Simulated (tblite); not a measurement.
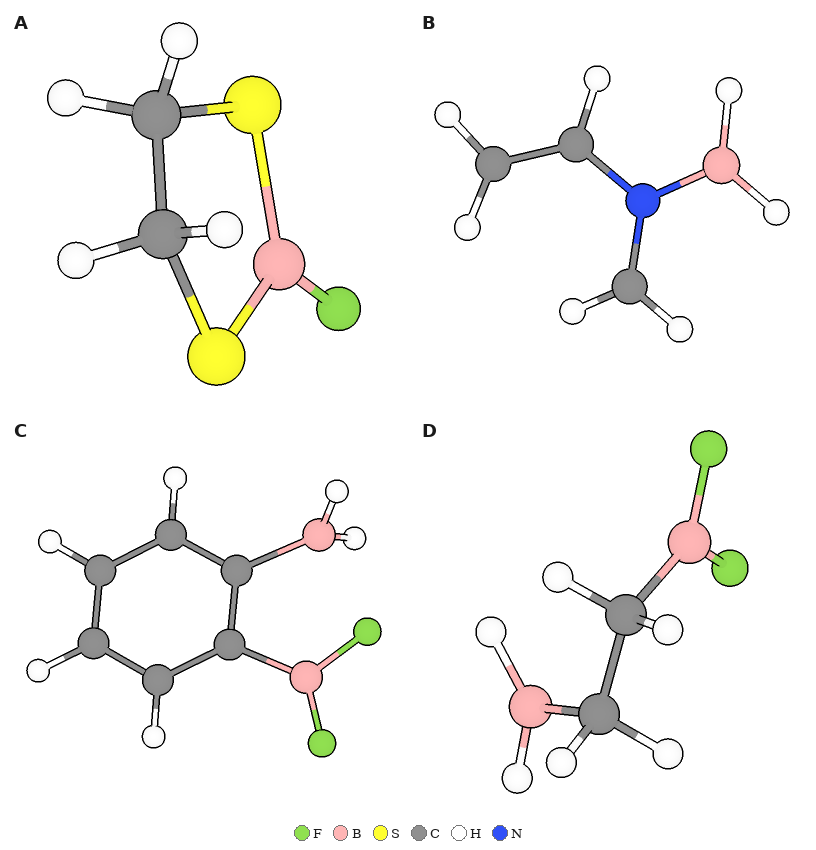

Source: calculation with tblite.

```xyz
12
charge 0, multiplicity 1
B    -1.5159    0.2659    0.8187
C    -0.7848    0.1460   -0.5641
C     0.5720   -0.5810   -0.5586
B     1.6795    0.1415    0.2989
F     2.8480   -0.4112    0.5688
F     1.5484    1.3564    0.7947
H    -1.1444   -0.3323    1.7510
H    -2.4693    0.9363    0.8985
H    -0.6516    1.1390   -1.0018
H    -1.4598   -0.3720   -1.2544
H     0.4389   -1.6020   -0.1930
H     0.9402   -0.6874   -1.5848
```

### Which picture belongs to the input above?

D. The file holds C2H6B2F2, `BCCB(F)F`.

Run times: 4 timed runs behind this (inputs of 10 to 16 atoms) took 0.17 to 0.45 s of wall time each, on one thread of Arm Neoverse V2. The hosts were shared, so the times are rough.
